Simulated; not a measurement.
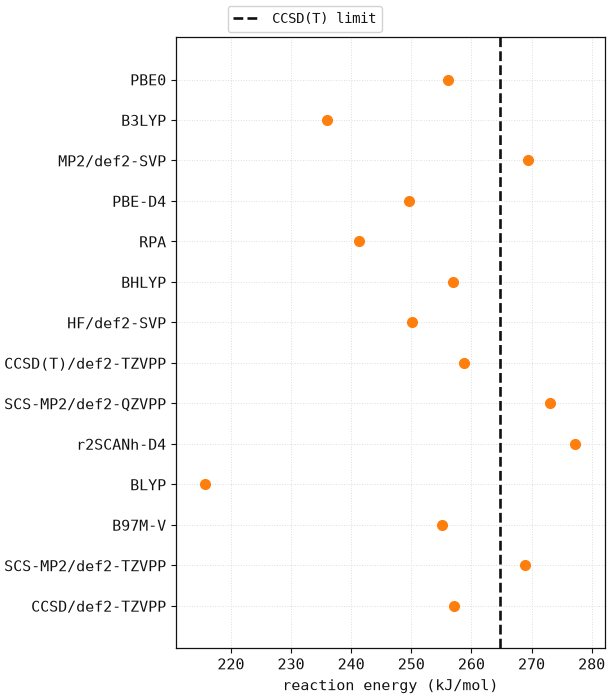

Electronic reaction energy of Si₂NH₆Br ([SiH3]N[SiH2]Br) → SiNH₅ (N[SiH3]) + SiHBr ([SiH]Br) [singlet] (SMILES in brackets) at several levels (functionals in def2-TZVPP unless a basis is named), isolated molecules at PBE0-D4 triple-zeta geometries, minima by their frequencies, no zero-point or thermal terms. The line is frozen-core CCSD(T) at the basis limit (MP2 extrapolated from triple and quadruple zeta, plus CCSD(T) less MP2 in a smaller set). RPA holds a correlation term that converges slowly with the basis, so part of the distance to the limit is basis error. No dispersion term is added to PBE0, B3LYP, BHLYP and BLYP. The distance of MP2/def2-SVP, HF/def2-SVP, CCSD(T)/def2-TZVPP, SCS-MP2/def2-QZVPP, SCS-MP2/def2-TZVPP and CCSD/def2-TZVPP to the limit includes basis error. The limit lies 6.0 kJ/mol from CCSD(T)/def2-TZVPP, so the line itself is uncertain by a part of that.

Question: What do zero-point energy and temperature add?

Answer: Zero-point change −6.9 kJ/mol; at 298.15 K and 1 bar the CCSD(T) limit plus thermal terms gives an enthalpy of reaction of 261.3 and a free energy of 213.3 kJ/mol (harmonic PBE0-D4 modes, ideal gas).

Question: Which level comes closest to the line (CCSD(T) limit), and which misses most?

Answer: Closest SCS-MP2/def2-TZVPP (268.9 kJ/mol), against 264.8 kJ/mol; farthest BLYP (215.8 kJ/mol).

Known limits of this run: no scalar relativity up to krypton; outer-core shells are correlated without core-valence functions, which makes the correlated values less sure; one conformer of each flexible molecule.
